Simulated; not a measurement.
# Cl···CH$_{5}$FSi (charge −1): what the fields show

The calculation's input:

```
crystal:
  periodic: [false, false, false]
  atoms:
    - {symbol: Cl, position_ang: [-2.550805, -1.363435, 0.556291]}
    - {symbol: C, position_ang: [0.198480, 0.144973, 0.911788]}
    - {symbol: Si, position_ang: [0.304240, 0.125592, -0.975559]}
    - {symbol: F, position_ang: [1.356033, 0.794340, 1.411851]}
    - {symbol: H, position_ang: [-0.684350, 0.676756, 1.266453]}
    - {symbol: H, position_ang: [0.151154, -0.860816, 1.329062]}
    - {symbol: H, position_ang: [0.448316, 1.542694, -1.438065]}
    - {symbol: H, position_ang: [1.585975, -0.550930, -1.352815]}
    - {symbol: H, position_ang: [-0.808944, -0.509174, -1.709106]}
basis:
  gaussian: {orbitals: "def2-TZVPPD.json"}
total_charge: -1
hamiltonian: {xc: pbe0, dispersion: d4}
output: {orbitals: {seedname: orbitals}}
```

Launched as:

```sh
dft run in.yaml --threads 4 --pin off --events-out ev --progress --plain --max-ram 9574MiB
```

The product side of a reaction path; geometry: PBE0-D4/def2-TZVPD.

Method: RKS PBE0-D4/def2-TZVPPD.

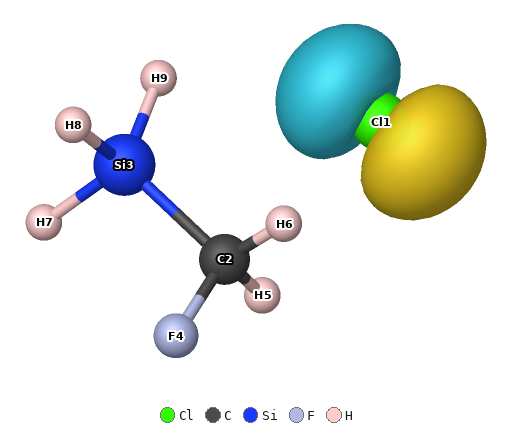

Figure 1. The HOMO at ±0.2 Å⁻³ᐟ² (yellow and cyan are the two phases), seen at a tilt.

> Describe this orbital and give its energy.

It lies mainly on Cl1 (about 95 %); largely a lone pair of Cl1. Its energy is −1.75 eV.

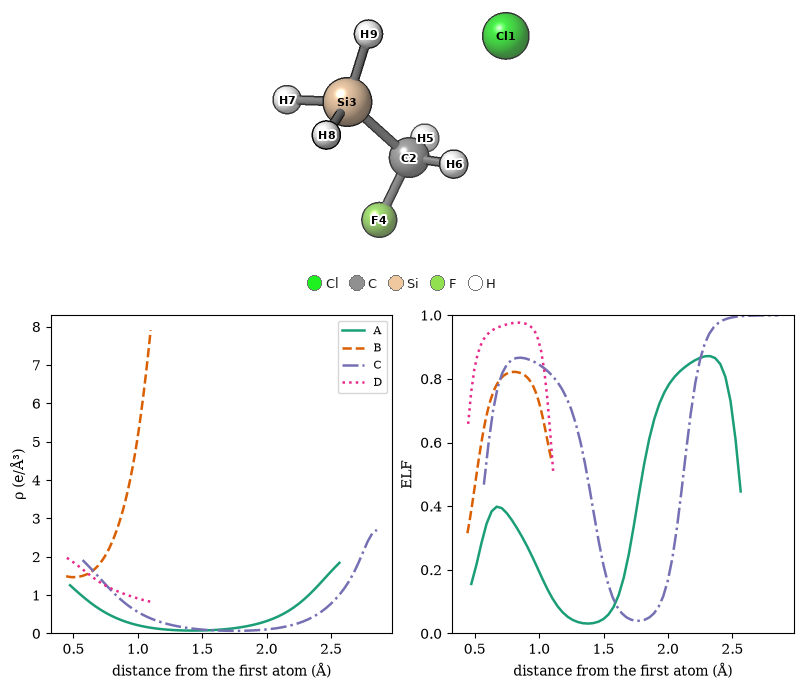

Figure 2. Electron density and electron localisation function along straight lines between neighbouring atoms. The curves leave out the atomic cores. The structure is drawn too.

> Which curve belongs to which contact (Cl–H, C–Cl, C–F and C–Si)? The first atom named is at distance zero.

Curve A: C2···Cl1 (3.16 Å): the density falls to about 0.08 e/Å³ on the way; the ELF dips to about 0.05 between them; a weak contact between the two molecules. Curve B: C–F (1.42 Å): the density is about 1.8 e/Å³ at the midpoint, with its minimum of 1.5 e/Å³ about 0.5 Å from C; the ELF peaks at about 0.80 between the atoms, as expected for a polar covalent bond. Curve C: Cl1···H5 (2.85 Å): the density falls to about 0.07 e/Å³ on the way; the ELF dips to about 0.05 between them; a non-bonded, intermolecular contact. Curve D: C–Si (1.89 Å): ρ is about 0.97 e/Å³ halfway; the ELF peaks at about 1 between the atoms: a covalent bond.

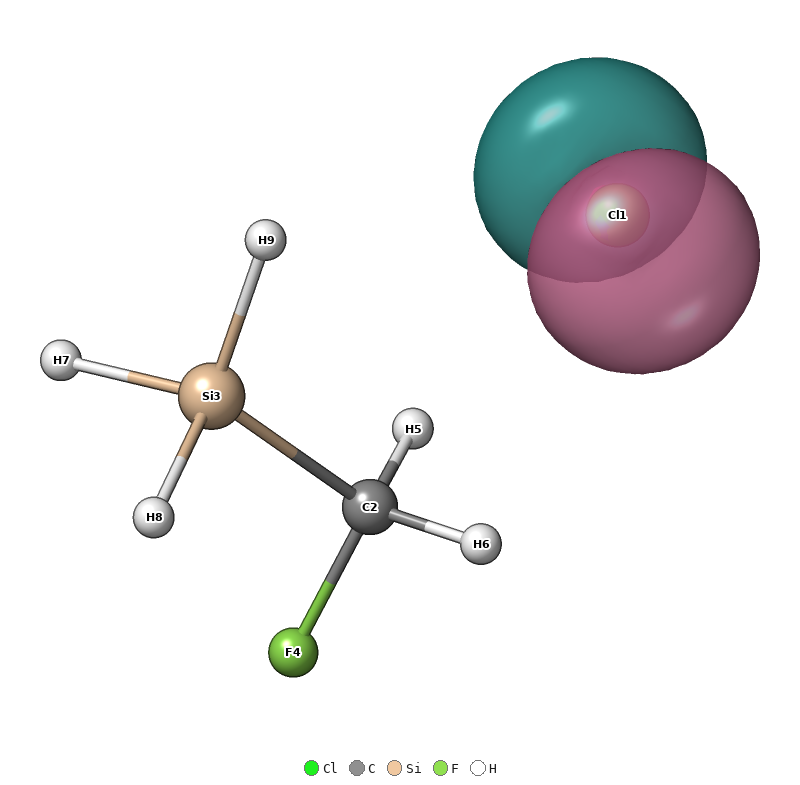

Figure 3. The HOMO−1 at ±0.2 Å⁻³ᐟ² (teal and pink are the two phases), seen at a tilt.

> Where does this orbital lie, and at what energy?

Its weight (Hirshfeld) is mainly on Cl1 (about 95 %); largely a lone pair of Cl1. Its energy is −1.79 eV.

Timing: the PBE0-D4/def2-TZVPPD run behind this (9 atoms in its input) needed 5.5 s of wall time on 4 threads of Intel Xeon at 2.5 GHz. The host was shared with other jobs. The program was a development build.
